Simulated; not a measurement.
# Al2CdPd4 at fixed geometry

The system is Al2CdPd4, a borrowed structure type, volume estimated. Wanted, at the geometry given: gap or metal, charges, bonding, and the stress on the cell.

Method: DFT, RPBE, no spin polarisation, plane waves, PAW.

### 1 The structure

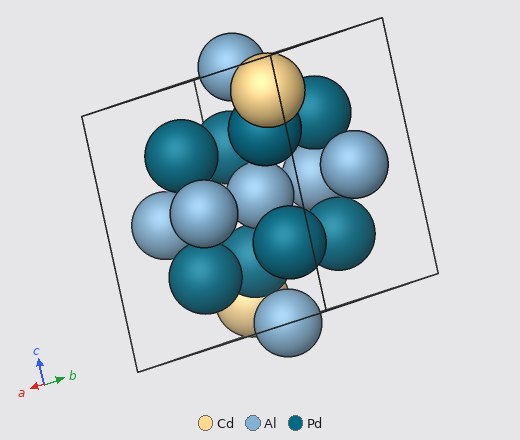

The structure slightly off an axis: cadmium orange, aluminium light blue, palladium blue.

Symmetry: Fd-3m, No. 227, cubic system. Conventional cell: a = 9.313 Å, b = 9.313 Å, c = 9.313 Å, α = 90.00°, β = 90.00°, γ = 90.00°. Cd (site symmetry -43m) has 4 Pd at 2.25 Å as nearest neighbours. Around Al (site symmetry -3m) lie 6 Pd at 2.20 Å. Pd (site symmetry 3m) has 3 Al at 2.20 Å and 1 Cd at 2.25 Å as nearest neighbours.

Symmetry-reduced, conventional setting; the input below types the cell that was run:

```cif
data_structure
_symmetry_space_group_name_H-M 'Fd-3m:1'
_symmetry_Int_Tables_number 227
_cell_length_a 9.3125
_cell_length_b 9.3125
_cell_length_c 9.3125
_cell_angle_alpha 90.000
_cell_angle_beta 90.000
_cell_angle_gamma 90.000
_cell_volume 807.61
loop_
_atom_site_label
_atom_site_type_symbol
_atom_site_symmetry_multiplicity
_atom_site_Wyckoff_symbol
_atom_site_fract_x
_atom_site_fract_y
_atom_site_fract_z
_atom_site_occupancy
Cd1 Cd 8 b 0.75000 0.75000 0.75000 1
Al1 Al 16 c 0.12500 0.12500 0.12500 1
Pd1 Pd 32 e 0.88940 0.88940 0.88940 1
```

It is a restart: the density comes from an earlier run on this cell.

### 2 The run

input.yaml reads:

```yaml
crystal:
  lattice:
    - [0.0, 4.656266, 4.656266]
    - [4.656266, 0.0, 4.656266]
    - [4.656266, 4.656266, 0.0]
  atoms:
    - { symbol: Cd, position: [0.125, 0.125, 0.125] }
    - { symbol: Cd, position: [0.875, 0.875, 0.875] }
    - { symbol: Al, position: [0.5, 0.5, 0.5] }
    - { symbol: Al, position: [0.0, 0.5, 0.5] }
    - { symbol: Al, position: [0.5, 0.5, 0.0] }
    - { symbol: Al, position: [0.5, 0.0, 0.5] }
    - { symbol: Pd, position: [0.2644, 0.2644, 0.2644] }
    - { symbol: Pd, position: [0.2932, 0.7356, 0.7356] }
    - { symbol: Pd, position: [0.2644, 0.2644, 0.7068] }
    - { symbol: Pd, position: [0.7356, 0.2932, 0.7356] }
    - { symbol: Pd, position: [0.7068, 0.2644, 0.2644] }
    - { symbol: Pd, position: [0.7356, 0.7356, 0.7356] }
    - { symbol: Pd, position: [0.2644, 0.7068, 0.2644] }
    - { symbol: Pd, position: [0.7356, 0.7356, 0.2932] }
  symmetry: { tolerance: 0.0003 }
kpoints:
  mp_grid: { grid: [6, 6, 6], shift: [0, 0, 0] }
  band_path:
    path:
      - [0.375, 0.375, 0.75]
      - [0.0, 0.0, 0.0]
      - [0.5, 0.5, 0.5]
      - [0.5, 0.25, 0.75]
      - [0.5, 0.0, 0.5]
    npoints: 13
magnetization:
  spin_polarized: false
scf:
  occupations: { method: fermi_dirac }
  lower_state_search: "off"
  max_iter: 200
hamiltonian:
  pseudopotentials: { kind: paw }
  xc: rpbe
basis:
  ecutwfc: 420
  fft_grid_basis: typed
output:
  forces: true
  stress: true
  eigenvalues: true
  bader: true
  populations: true
  elf: true
  write_potential: true
  volumetric_format: npy
  dos:
    e_range: [-12, 8]
    de: 0.05
    projected: { site_lists: { Al: [Al], Cd: [Cd], Pd: [Pd] } }
checkpoint:
  read: saved_state
```

What it wrote:

```text
Warning: checkpoint.read: basis.xc_grid differs: saved 1, current 2 (points along each axis for each point of the dense box; where the key is left out runs that use forces, runs that use the stress, dielectric runs by a finite field, finite-displacement phonons, runs of phonons.displacement_patterns under a GGA or a meta-GGA, phonons by method: dfpt, dielectric runs by the response, runs on support functions, runs on PAW files under a meta-GGA or a hybrid on one, runs at kind: all_electron or under a hybrid on a GGA, runs under a text's formulas of a gradient, and runs on PAW files that evaluate rPW86 or Becke's exchange or LYP's correlation can take a finer level, which can go by the root key accuracy; a number is taken as typed: the saved number, typed, holds this deck to the state's level, where the deck is accepted there); the SCF iterates at this deck's level from the saved density; a trajectory continued from that state goes on on another energy surface; basis.xc_grid: 1, typed and accepted, keeps it on the saved one
Warning: RAYON_NUM_THREADS=2 ignored (pool sized by the plan → 2); use --threads N
Engine: dft, aarch64-unknown-linux-gnu
Pseudopotentials: kind: paw
Pseudopotential: Cd, paw, valence charge 20, recommended cutoff 420 eV (normal), Cd.paw
Pseudopotential: Al, paw, valence charge 3, recommended cutoff 420 eV (normal), Al.paw
Pseudopotential: Pd, paw, valence charge 18, recommended cutoff 420 eV (normal), Pd.paw
Functional definition: RPBE
  parameter kappa = 0.804
  parameter beta = 0.06672455060314922
  exchange = rpbe_x(kappa = kappa, mu = beta*pi^2/3)
  correlation = pbe_c(beta = beta)
Crystal: 14 atoms, lattice volume = 201.903 Å³
Basis set: ecut = 420 eV, 3839 PW (Γ), exchange–correlation on 90×90×90 points (8 copies of the dense FFT grid, shifted against one another)
Bands: 118, of which v1, the nominal top of the filled ones, is band 98 counted from 1 (97 counted from 0)
Symmetry: 48 space group operations
Space group: Fd-3m (ITA 227), of the structure as read, at distance tolerance 1.8e-3 Å
k-points: 16 of 216
Non-local potential: Cd, projectors of the file, l = 0: 3, l = 1: 2, l = 2: 2, l = 3: 1
Non-local potential: Al, projectors of the file, l = 0: 2, l = 1: 2, l = 2: 1
Non-local potential: Pd, projectors of the file, l = 0: 2, l = 1: 2, l = 2: 2, l = 3: 1
PAW form: soft (Blöchl's): semilocal exchange-correlation on the pseudo side does not see the compensation charge
PAW frozen core: Cd, regenerated for the run's functional, and the local potential with it (the file was generated under x = pbe(κ = 0.804, μ = 0.2195149727645171), c = pbe(β = 0.06672455060314922))
PAW frozen core: Al, regenerated for the run's functional, and the local potential with it (the file was generated under x = pbe(κ = 0.804, μ = 0.2195149727645171), c = pbe(β = 0.06672455060314922))
PAW frozen core: Pd, regenerated for the run's functional, and the local potential with it (the file was generated under x = pbe(κ = 0.804, μ = 0.2195149727645171), c = pbe(β = 0.06672455060314922))
PAW one-centre angular grid: Cd, 590 points (default); XC on 64 Gauss nodes
PAW one-centre angular grid: Al, 110 points (default); XC on 64 Gauss nodes
PAW one-centre angular grid: Pd, 590 points (default); XC on 64 Gauss nodes
Initial density: read from a saved state, or passed on in memory by an earlier SCF of this step, an earlier step, the calling program or the single point that the run made first
Initial wavefunctions: pseudopotential atomic-orbital guess
Functional: x = rpbe, c = pbe(β = 0.06672455060314922)
iter 1 solved again at ethr=9.42e-7 eV; its pass at ethr=3.10e-3 eV (dr2=1.85e-3 eV) is discarded
SCF iter   1: F=—  HF=-74518.306258 eV  |F-HF|=—  |Δ(HF+E_count)|=         —  Δρ=9.49e-4  dr2=1.66e-3  ethr=9.42e-7  ⟨swp⟩=3.1  Hψ=11329  notcnv=0
preconditioner: auto → Kerker (q_TF=auto, 2.715 Å⁻¹)  [metal: Δε(μ)=0.035 eV  Ē_g=10.026 eV  σ=0.100 eV  W_gap=0.09  n_scr=64 (ndim 8)  ℏωp=28.1 eV  f_vac=0.000  D(μ)=4.40/eV (n_scr^D=26)]
SCF iter   2: F=—  HF=-74518.306996 eV  |F-HF|=—  |Δ(HF+E_count)|=   7.38e-4  Δρ=5.07e-4  dr2=6.93e-4  ethr=8.46e-7  ⟨swp⟩=1.0  Hψ=1888  notcnv=0
SCF iter   3: F=—  HF=-74518.307242 eV  |F-HF|=—  |Δ(HF+E_count)|=   2.46e-4  Δρ=1.24e-4  dr2=6.58e-5  ethr=3.53e-7  ⟨swp⟩=2.0  Hψ=2579  notcnv=0
SCF iter   4: F=—  HF=-74518.307466 eV  |F-HF|=—  |Δ(HF+E_count)|=   2.24e-4  Δρ=5.60e-5  dr2=7.90e-6  ethr=3.36e-8  ⟨swp⟩=2.0  Hψ=2601  notcnv=0
SCF iter   5: F=—  HF=-74518.307466 eV  |F-HF|=—  |Δ(HF+E_count)|=   2.53e-8  Δρ=2.03e-5  dr2=8.27e-7  ethr=4.03e-9  ⟨swp⟩=2.0  Hψ=2647  notcnv=0
SCF iter   6: F=-74518.307466 eV  HF=-74518.307466 eV  |F-HF|=9.27e-9  |Δ(HF+E_count)|=   1.25e-7  Δρ=6.53e-6  dr2=6.70e-8  ethr=5.10e-11  ⟨swp⟩=7.8  Hψ=12592  notcnv=0
SCF 1 converged in 6 iterations: F = -74518.307466 eV  dr2 = 6.70e-8
NSCF: frozen V_eff on 53 k-points
SCF converged after 6 iterations
Free energy (F): -74518.307466 eV
Harris-Foulkes:  -74518.307466 eV  (|F-HF|=9.27e-9)
Internal energy: -74518.169704 eV  (E = F + TS)
E sigma→0 (E₀):  -74518.238585 eV
Entropy (-TS):   -0.137762 eV (-9.840 meV/atom)
Fermi energy:    18.331996 eV
--- Per-component energies (eV) ---
  E_band       = -2080.526572
  E_kinetic    = 5334.811461
  E_local      = -24031.209776  (includes V_loc(G=0)·N_el)
  E_nonlocal   = 1850.450922
  E_hartree    = 10412.178321
  E_xc         = -1902.527538
  E_vxc        = -2302.292002  (∫ρ·V_xc dr)
  E_paw        = -40147.619443  (= ΣΔE_a)
  E_vpaw       = -3756.635747  (= ΣTr[D̂ρ^β])
  E_aug_tail   = 0.001793  (compensation charges beyond the density's cutoff)
  E_ewald      = -26033.091307
  E_core_change = -1.164136  (= ΣΔE_core)
  E_smearing   = -0.137762  (= −TS)
  E_closure    = 0.000000  (closes the sum)
  Σ components = -74518.307466   (vs F -74518.307466, Δ=0.00e0)
--- Forces (eV/Å), atoms counted from 1 ---
  atom   1  Cd     0.00000000     0.00000000     0.00000000
  atom   2  Cd     0.00000000     0.00000000    -0.00000000
  atom   3  Al     0.00000000    -0.00000000    -0.00000000
  atom   4  Al     0.00000000    -0.00000000     0.00000000
  atom   5  Al     0.00000000    -0.00000000     0.00000000
  atom   6  Al     0.00000000     0.00000000     0.00000000
  atom   7  Pd     0.64978659     0.64978659     0.64978659
  atom   8  Pd    -0.64978659     0.64978659     0.64978659
  atom   9  Pd    -0.64978659    -0.64978659     0.64978659
  atom  10  Pd     0.64978659    -0.64978659     0.64978659
  atom  11  Pd     0.64978659    -0.64978659    -0.64978659
  atom  12  Pd    -0.64978659    -0.64978659    -0.64978659
  atom  13  Pd    -0.64978659     0.64978659    -0.64978659
  atom  14  Pd     0.64978659     0.64978659    -0.64978659
  max |Σ_I F_I| component: 6.66e-16 eV/Å
--- Stress (GPa, compression-positive) ---
       73.207002      -0.000000       0.000000
       -0.000000      73.207002       0.000000
       -0.000000       0.000000      73.207002
  P = ⅓ Tr σ = 73.2070 GPa (732.070 kbar)
--- Band table (eV; the first three rows and the last of 16) ---
  k-point 0: bands = ["-85.2431", "-85.2430", "-67.2841", "-67.2800", "-67.2746", "-67.2746", "-67.2746", "-67.2742", "-67.2742", "-67.2742", "-46.3478", "-46.3478", "-46.3478", "-46.3476", "-46.3476", "-46.3476", "-33.2823", "-33.2769", "-33.1855", "-33.1855", "-33.1855", "-33.1792", "-33.1792", "-33.1792", "-33.0989", "-33.0989", "-33.0872", "-33.0872", "-33.0872", "-33.0599", "-33.0599", "-33.0471", "-33.0471", "-33.0471", "-33.0461", "-33.0461", "-33.0461", "-33.0362", "-33.0362", "-33.0362", "8.0721", "8.0721", "8.0721", "8.1716", "8.1744", "8.1744", "8.1744", "8.3066", "8.3066", "8.3745", "8.3745", "10.4756", "10.6639", "10.6639", "10.6639", "11.5398", "11.5398", "11.5398", "11.5844", "12.6339", "12.6339", "12.7359", "12.7359", "12.7359", "13.3280", "13.3280", "13.3280", "13.3682", "13.3682", "13.3682", "13.4679", "13.4679", "13.9350", "14.2168", "14.2168", "14.6257", "14.6257", "14.6257", "14.7867", "14.7867", "14.7867", "14.9827", "14.9844", "14.9844", "15.1234", "15.1234", "15.1234", "15.1982", "15.1982", "15.1982", "15.4658", "15.4658", "15.4658", "16.0830", "16.0830", "16.0830", "16.8638", "16.8638", "17.6937", "18.4176", "18.4176", "18.4176", "19.7969", "19.7969", "19.7969", "22.2324", "22.2324", "22.2324", "22.6393", "22.6393", "22.6393", "27.0186", "27.0186", "27.0186", "27.8440", "27.8440", "28.0384", "28.0451"]
[... 3 lines left out ...]
--- Löwdin populations: 14 sites ---
  site symbol       q [e]
     0     Cd     19.3645
     1     Cd     19.3645
     2     Al      3.9164
     3     Al      3.9164
     4     Al      3.9164
     5     Al      3.9164
     6     Pd     17.4952
     7     Pd     17.4952
     8     Pd     17.4952
     9     Pd     17.4952
    10     Pd     17.4952
    11     Pd     17.4952
    12     Pd     17.4952
    13     Pd     17.4952
  spilling = 0.008384 (of n_electrons = 196.000000)
--- Bader charges: 14 sites ---
  site symbol  charge [e]  shift [e]
     0     Cd      0.2681     0.0049
     1     Cd      0.2681     0.0049
     2     Al      2.1122     0.0050
     3     Al      2.1123     0.0050
     4     Al      2.1122     0.0050
     5     Al      2.1122     0.0050
     6     Pd     -1.1232     0.0013
     7     Pd     -1.1231     0.0013
     8     Pd     -1.1231     0.0013
     9     Pd     -1.1231     0.0013
    10     Pd     -1.1231     0.0013
    11     Pd     -1.1232     0.0013
    12     Pd     -1.1231     0.0013
    13     Pd     -1.1232     0.0013
  estimated error of the sums over rays = 6.5e-4 e
```

It took 1.7 min on 2 threads of an Arm CPU, shared host; peak memory 1 GiB.

### 3 Forces and stress

The largest forces, with each atom's nearest neighbour:

| atom | force (eV/Å) | nearest | distance (Å) | direction |
| --- | --- | --- | --- | --- |
| Pd7 | 1.125 | Al4 | 2.20 | (others are as near) |
| Pd10 | 1.125 | Al3 | 2.20 | (others are as near) |
| Pd11 | 1.125 | Al3 | 2.20 | (others are as near) |
| Pd8 | 1.125 | Al3 | 2.20 | (others are as near) |
| Pd9 | 1.125 | Al3 | 2.20 | (others are as near) |
| Pd12 | 1.125 | Al4 | 2.20 | (others are as near) |
| Pd13 | 1.125 | Al3 | 2.20 | (others are as near) |
| Pd14 | 1.125 | Al3 | 2.20 | (others are as near) |

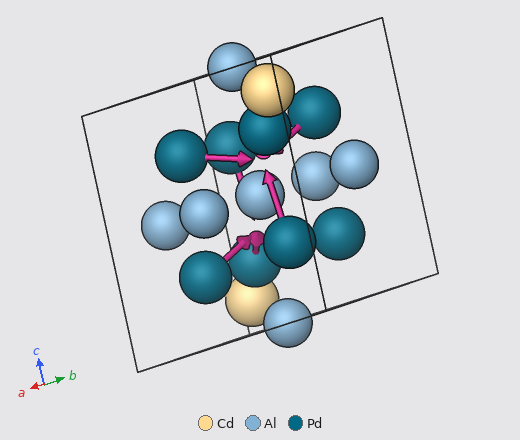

Forces as arrows; the longest is 1.13 eV/Å.

Principal stresses (compression positive): 73.21, 73.21, 73.21 GPa; their mean, the pressure, is 73.21 GPa.

### 4 The band path (bands.tsv)

bands.tsv at the labelled points (eV, zero at the Fermi level):

| point | band 97 | band 98 | band 99 | band 100 | band 101 | band 102 |
| --- | --- | --- | --- | --- | --- | --- |
| K | 0.09 | 0.17 | 0.35 | 0.49 | 1.95 | 2.35 |
| Γ | -1.47 | -1.47 | -0.64 | 0.09 | 0.09 | 0.09 |
| L | -1.49 | -1.49 | 0.46 | 1.26 | 1.26 | 1.27 |
| W | -0.91 | -0.91 | 1.91 | 1.91 | 2.03 | 2.03 |
| X | 1.17 | 1.17 | 1.23 | 1.23 | 1.44 | 1.44 |

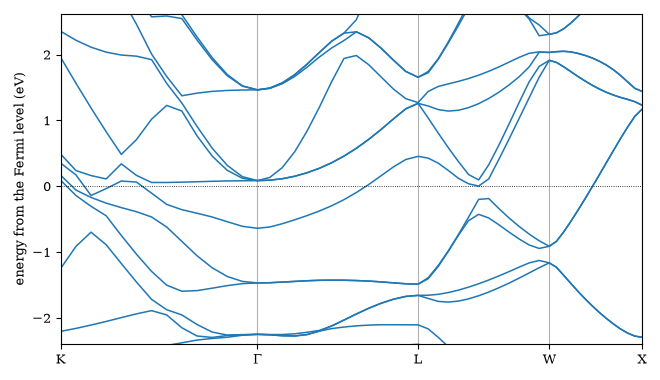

Bands along the path (those far from the Fermi level are not drawn).

### 5 States by energy

States per cell by energy window, from dos.tsv and pdos.tsv (tetrahedra; eV from the Fermi level):

| from | to | total | Al s | Al p | Pd d |
| --- | --- | --- | --- | --- | --- |
| -8.0 | -7.0 | 4.58 | 1.30 | 0.47 | 2.51 |
| -7.0 | -6.0 | 8.77 | 0.18 | 1.78 | 5.71 |
| -6.0 | -5.0 | 21.36 | 0.06 | 1.95 | 18.11 |
| -5.0 | -4.0 | 23.48 | 0.26 | 1.13 | 20.95 |
| -4.0 | -3.0 | 17.57 | 0.15 | 0.43 | 16.25 |
| -3.0 | -2.0 | 9.38 | 0.25 | 0.61 | 7.74 |
| -2.0 | -1.0 | 3.73 | 0.40 | 1.08 | 1.60 |
| -1.0 | 0.0 | 3.04 | 0.34 | 1.09 | 0.85 |
| 0.0 | 1.0 | 4.18 | 0.33 | 1.65 | 0.84 |
| 1.0 | 2.0 | 3.80 | 0.39 | 1.30 | 0.52 |
| 2.0 | 3.0 | 4.69 | 0.47 | 1.49 | 0.49 |
| 3.0 | 4.0 | 5.20 | 0.42 | 1.59 | 0.41 |
| 4.0 | 5.0 | 6.07 | 0.35 | 2.22 | 0.41 |

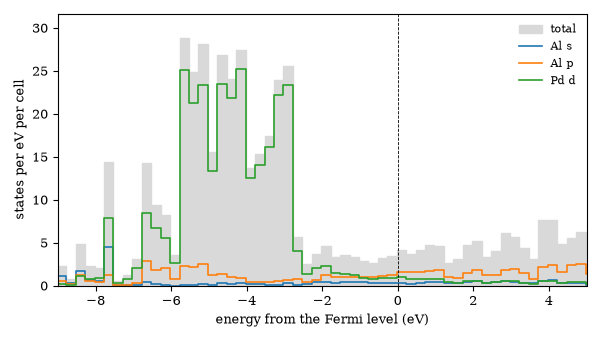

Total and projected density of states, in bins of 0.25 eV.

### 6 Atomic charges

Gathered by element (positive charge: electrons given up): Löwdin charges also hold the electrons that the projection spills.

| element | atoms | Bader charge (e) | Bader volume (Å³) | Löwdin charge (e) |
| --- | --- | --- | --- | --- |
| Cd | 2 | +0.27 | 16.7 | +0.64 |
| Al | 4 | +2.11 | 4.0 | -0.92 |
| Pd | 8 | -1.12 | 19.1 | +0.51 |

The Löwdin projection spills 0.8 % of the electrons and depends on the orbitals chosen; where it disagrees with Bader's partition, neither is an observable.

### 7 Fields in real space

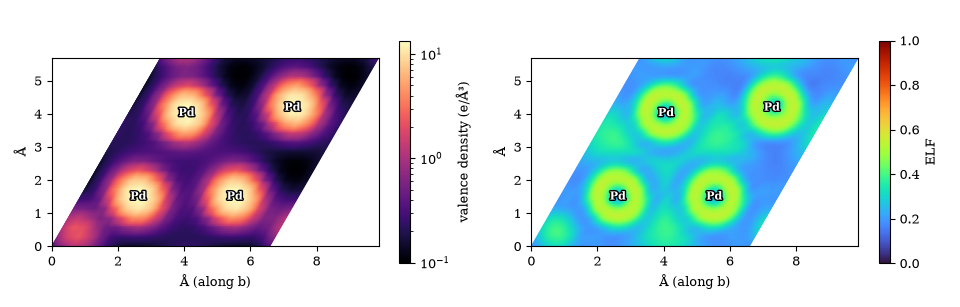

Valence density (left, log scale) and ELF (right) in the plane spanned by b and c at height 0.264 along a (axes of the input's cell); atoms within 0.2 Å are lettered. These are the smooth PAW fields, not the true ones near the nuclei.

At the density minimum on some short contacts:

| contact | length (Å) | minimum at (fraction) | density (e/Å³) | ELF |
| --- | --- | --- | --- | --- |
| Al3–Pd8 | 2.202 | none clear | – | – |
| Cd1–Pd7 | 2.248 | 0.50 | 0.749 | 0.20 |

### 8 Outcome

| quantity | value |
| --- | --- |
| largest force | 1.125 eV/Å on Pd |
| pressure | 73.2 GPa |
| formation energy (elements from separate runs) | 0.96 eV/atom |
| character | metal |
| density of states, mean within 0.25 eV of the Fermi level | 3.8 per eV per cell |
| Bader charges | Cd +0.27, Al +2.11, Pd -1.12 e |

In words: The cell is metallic; within 0.25 eV of the Fermi level the density of states averages 3.8 per eV per cell, mostly Al p (40 %) and Pd d (23 %). By Bader's partition Al gives up most (+2.11 e) and Pd takes most (-1.12 e). Pd feels the largest force, 1.13 eV/Å, so the positions are not relaxed. Set against separate runs on the elements (Cd hcp, Al fcc, Pd fcc), it forms at 0.96 eV per atom, so at this geometry it is not bound against them.

Caveats: atoms or cell far from equilibrium; forces and stress of this functional can be off on datasets made for PBE.
